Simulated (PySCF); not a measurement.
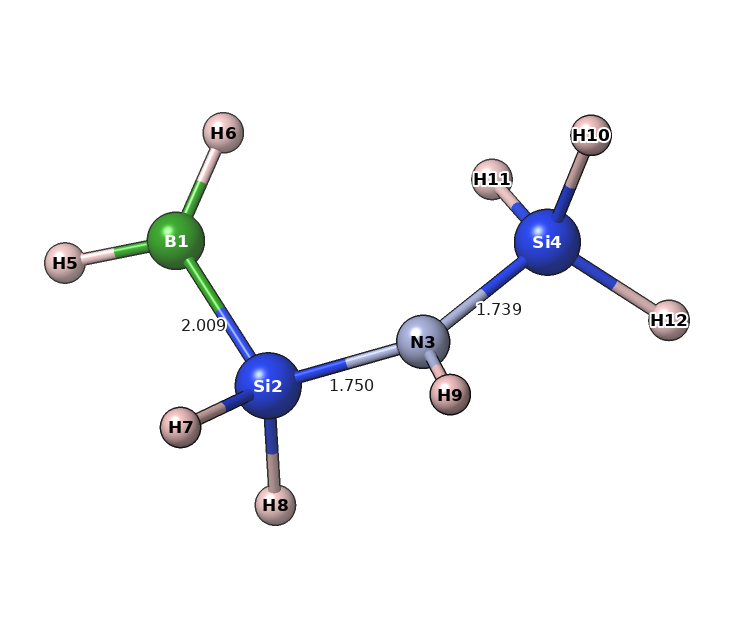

The numbers beside the sticks are distances in Å. Sticks don't show bond order. The geometry was computed by an optimisation with PBE0-D3(BJ)/def2-SVP. No frequency run is at hand to confirm it as a minimum.

Assign a bond order to each marked bond.

B1–Si2 single; Si2–N3 single; N3–Si4 single.

Write the SMILES.

B[SiH2]N[SiH3]

The PBE0-D3(BJ)/def2-SVP geometry optimisation behind this (12 atoms in its input) took 2.1 min (wall time) on one thread of Intel Xeon at 2.5 GHz, with a peak memory of 0.44 GiB. The host was shared with other jobs, which can slow a run.
